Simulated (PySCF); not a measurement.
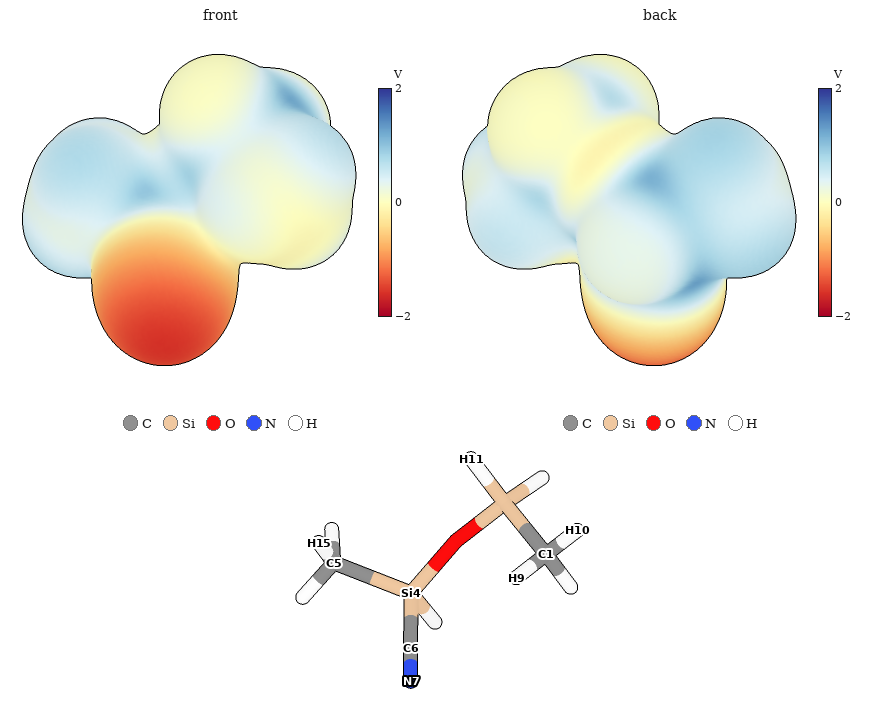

C3H9NOSi2. The molecular electrostatic potential painted on the density surface at 0.001 e/bohr³, seen from the front and from behind; the colour scale runs from red (negative) to blue (positive). The bare structure is drawn below in the same view.

Geometry: GFN2-xTB.

Computed with PySCF 2.14.0, CAM-B3LYP/def2-SVPD, SCF density, gas phase.

```yaml
atoms:
  - { symbol: C, position_ang: [2.5752, -0.7303, 0.4597] }
  - { symbol: Si, position_ang: [1.6840, 0.9064, 0.1299] }
  - { symbol: O, position_ang: [0.1201, 0.6039, -0.2345] }
  - { symbol: Si, position_ang: [-1.3021, -0.1555, -0.3192] }
  - { symbol: C, position_ang: [-2.6518, 0.8938, 0.4929] }
  - { symbol: C, position_ang: [-1.1576, -1.7558, 0.6510] }
  - { symbol: N, position_ang: [-1.0597, -2.7302, 1.2454] }
  - { symbol: H, position_ang: [2.5881, -1.3603, -0.4261] }
  - { symbol: H, position_ang: [2.0816, -1.2938, 1.2480] }
  - { symbol: H, position_ang: [3.6049, -0.5681, 0.7627] }
  - { symbol: H, position_ang: [1.6474, 1.7664, 1.3138] }
  - { symbol: H, position_ang: [2.1847, 1.5978, -1.0581] }
  - { symbol: H, position_ang: [-1.5243, -0.5055, -1.7212] }
  - { symbol: H, position_ang: [-2.7554, 1.8509, -0.0113] }
  - { symbol: H, position_ang: [-2.4279, 1.0964, 1.5377] }
  - { symbol: H, position_ang: [-3.6149, 0.3929, 0.4528] }
```

Describe the electrostatic potential map.

The most negative region (about −1.6 V) lies over N7, the most positive (about +1.2 V) over Si2 and Si4. N7 is a likely acceptor of a hydrogen bond.

What dipole moment does the calculation give?

Its dipole moment is 3.08 D.

Run time: the TDDFT CAM-B3LYP/def2-SVPD run behind this (16 atoms in its input) took 92 s of wall time on one thread of Arm Neoverse V2, with a peak memory of 1 GiB. The host was shared, so the time is rough.
